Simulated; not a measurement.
## Electronic structure of Al₂SnS₄ in real space

The calculation's input:

```
crystal:
  lattice:
    - [6.4973495219, 0.0, 0.0]
    - [0.0, 6.4973495219, 0.0]
    - [0.0, 0.0, 3.2226777067]
  atoms:
    - { symbol: Al, position: [0.5, 0.0, 0.5] }
    - { symbol: Al, position: [0.0, 0.5, 0.5] }
    - { symbol: Sn, position: [0.0, 0.0, 0.0] }
    - { symbol: S, position: [0.2648564871, 0.7351435129, 0.0] }
    - { symbol: S, position: [0.2648564871, 0.2648564871, 0.0] }
    - { symbol: S, position: [0.7351435129, 0.7351435129, 0.0] }
    - { symbol: S, position: [0.7351435129, 0.2648564871, 0.0] }
kpoints:
  mp_grid: { grid: [4, 4, 8] }
  band_path:
    path:
      - [0.0, 0.0, 0.0]
      - [0.0, 0.5, 0.0]
      - [0.5, 0.5, 0.0]
      - [0.0, 0.0, 0.5]
      - [0.0, 0.5, 0.5]
      - [0.5, 0.5, 0.5]
    npoints: 1
hamiltonian:
  xc: r2scan
  dispersion: rvv10
scf:
  occupations: { method: fermi_dirac, width: 0.03 }
  n_extra_bands: 5
output:
  forces: true
  stress: true
  eigenvalues: true
  write_density: true
  write_potential: true
  elf: true
  volumetric_format: npy
```

Command:

```sh
dft run input.yaml --threads 4 --pin off --max-ram 4608MiB --backend cpu --events-out ev --progress --plain --runs-dir out
```

Below, planes, directions and counts refer to the conventional cell (a = 6.50 Å, b = 6.50 Å, c = 3.22 Å, α = 90.00°, β = 90.00°, γ = 90.00°).

Space group P4/mmm; a cell that goes back to a database of computed crystals (as listed there, or changed since), not necessarily the ambient phase; started from the K2PdCl4-123 prototype, which need not be the ambient phase.

These are results of DFT, r2SCAN+rVV10, plane waves, PAW, not measurements.

In a PAW calculation such maps are meaningful between the atoms, not at the nuclei.

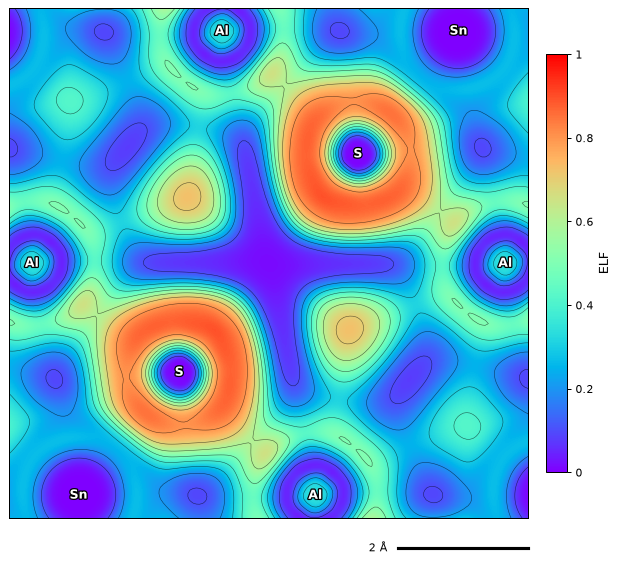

Figure 1. ELF on the (111) plane of the conventional cell.

**Describe what can be read from this map.**

The section cuts through Al, Sn and S sites.
Sn–S (2.43 Å): the ELF peaks at about 0.85 in the valence shell of S, 0.8 Å from its nucleus, and is about 0.55 at the midpoint.
Al–S (2.81 Å): the ELF peaks at about 0.85 in the valence shell of S, 0.8 Å from its nucleus, and drops to about 0.60 between the two atoms.

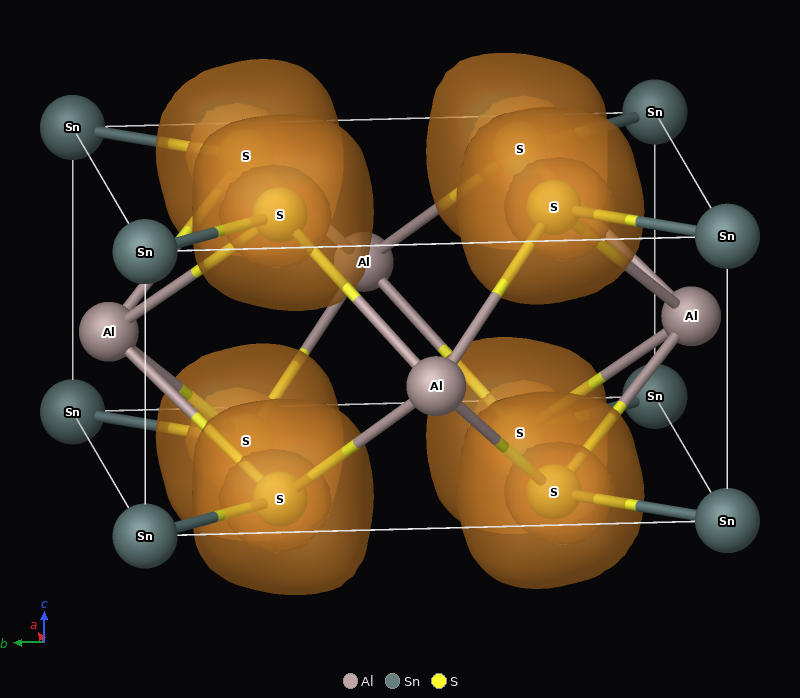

Figure 2. Isosurface of the electron localisation function at 0.75 (orange), seen at an oblique angle. Core shells and regions of very low density are left out. Sticks mark near contacts.

**Where are the electrons localised?**

At this value the surface marks out four regions wrapped around S (the valence shell of each), counted in one cell of 7 atoms. Regions shared between cells count once.

Timing: the r2SCAN+rVV10 single point behind this (7 atoms in its input) took 4.3 s of wall time on 4 threads of AMD EPYC 9R45 (Zen 5), with a peak memory of 0.92 GiB. The host was shared, and the program was a development build.
